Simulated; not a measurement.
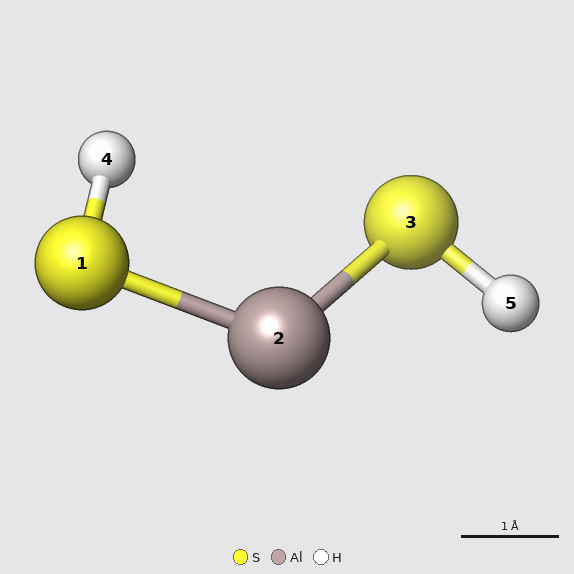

State: neutral, doublet. The geometry was computed by an optimisation with PBE0-D4/def2-TZVP. No frequency run is at hand to confirm it as a minimum.

Give these bond angles: Al2–S1–H4, S1–Al2–S3, Al2–S3–H5.

```csv
angle,degrees
Al2–S1–H4,92.8
S1–Al2–S3,116.2
Al2–S3–H5,93.7
```

Timing: the PBE0-D4/def2-TZVP relaxation behind this (5 atoms in its input) took 14 s on 2 threads of AMD EPYC 7R13. The host was shared, so the time is rough. The program was a development build.
